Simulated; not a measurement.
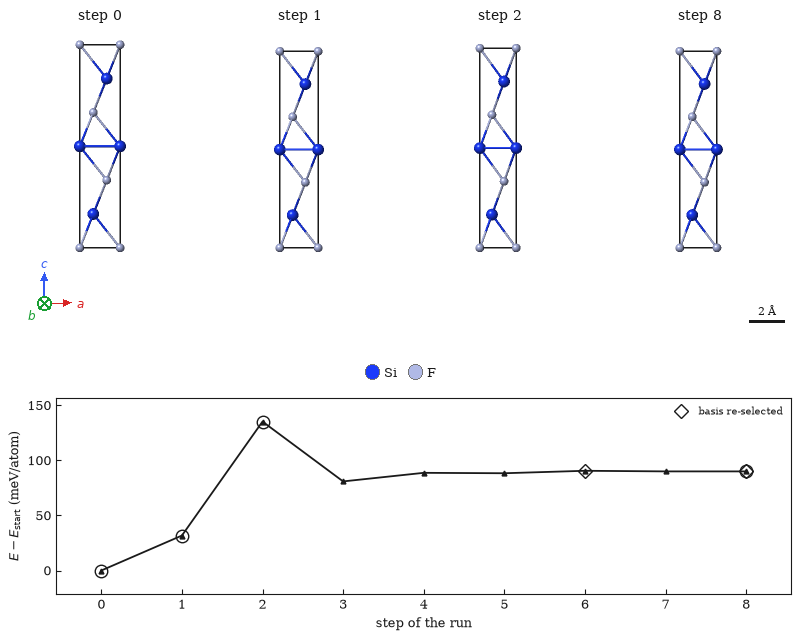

Frames of a relaxation of solid SiF (a generated structure, set up in R-3m), marked on the history of the run. The picture is a ball-and-stick view of the conventional cell (3 times the calculation's cell), seen along the b axis. Lengths and directions refer to the drawn axes.

The run lets cell and atoms move.

These are results of Kohn-Sham DFT of a periodic cell, r2SCAN, built-in PAW, not measurements.

The input:
```yaml
crystal:
  lattice:
    - [1.3386, 0.77284, 3.89831]
    - [-1.3386, 0.77284, 3.89831]
    - [0.0, -1.54568, 3.89831]
  atoms:
    - { symbol: Si, position: [0.5, 0.5, 0.5] }
    - { symbol: F, position: [0.0, 0.0, 0.0] }
hamiltonian:
  xc: r2scan
  pseudopotentials: { kind: paw }
kpoints:
  mp_grid: { grid: [12, 12, 12] }
scf:
  occupations: { method: fermi_dirac, width: 0.05 }
output:
  forces: true
  stress: true
  eigenvalues: true
  write_density: true
  write_potential: true
  elf: true
  volumetric_format: npy
relax:
  f_tol: 0.01
  max_steps: 40
  cell: { stress_tol: 0.05, p_target: 20.0 }
```

Launched with:
```bash
dft run input.yaml --threads 2 --pin off --max-ram 5632MiB --backend cpu --events-out ev --progress --plain --runs-dir out
```

> What happens along the run?

Over 6 accepted moves (8 points after the start) the energy rises by 90.0 meV per atom. With the target pressure of 20 GPa, the enthalpy E + pV changes by −181 meV per atom. All forces vanish by symmetry, so only the cell relaxes. Pressure: −2.24 GPa at the start and 19.99 GPa at the end. The SCF was repeated twice at an unchanged geometry on a basis and grid sized afresh for the cell, which shifted the energy by 2.2 meV per atom at most. No atom moves by more than 0.005 Å relative to the cell. Cell: a = b 2.677 → 2.465 Å (−7.9 %), c 11.695 → 11.323 Å (−3.2 %). Volume −17.9 %. Some distances before and after: Si–Si 2.677 → 2.465 Å, F–Si 2.488 → 2.364 Å. The space group stays R-3m (No. 166). The run took 41 s on 2 threads of Arm Neoverse V1 (shared host), peak memory 0.44 GiB. Energy changes below include the shifts from bases selected anew. From step 0 to 1: volume −12.5 %, energy +31.7 meV per atom. From step 1 to 2: volume −8.6 %, energy +103 meV per atom. From step 2 to 8: volume +2.6 %, energy −45.2 meV per atom.
